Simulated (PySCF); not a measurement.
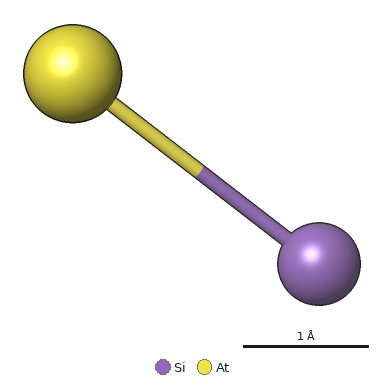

A diatomic species, drawn at its PW91/def2-TZVPP (UKS) bond length. State: neutral, doublet. Singly occupied orbitals: π↑. Program: PySCF 2.14.0; Si def2-TZVPP, At def2-TZVPP with ECP60; scalar-relativistic core potentials.

Give the equilibrium distance, the harmonic wavenumber and the dissociation energy to ground-configuration atoms with B97-3/def2-TZVPP (UKS); CCSD(T)/def2-TZVPP (UHF); CCSD/def2-TZVPP (UHF); HF/def2-TZVPP (UHF); MP2/def2-TZVPP (UHF); PBE/def2-TZVPP (UKS); PBE0/def2-TZVPP (UKS); PW91/def2-TZVPP (UKS); SCS-MP2/def2-TZVPP (UHF); TPSS/def2-TZVPP (UKS).

The species is SiAt.

```csv
level,r_e (Å),ω_e (cm⁻¹),D_e (eV)
B97-3/def2-TZVPP (UKS),2.544,329,2.99
CCSD(T)/def2-TZVPP (UHF),2.542,333,2.85
CCSD/def2-TZVPP (UHF),2.540,335,2.67
HF/def2-TZVPP (UHF),2.572,321,1.69
MP2/def2-TZVPP (UHF),2.524,343,2.98
PBE/def2-TZVPP (UKS),2.556,323,3.24
PBE0/def2-TZVPP (UKS),2.535,335,3.06
PW91/def2-TZVPP (UKS),2.556,322,3.26
SCS-MP2/def2-TZVPP (UHF),2.536,336,2.84
TPSS/def2-TZVPP (UKS),2.555,323,3.16
```
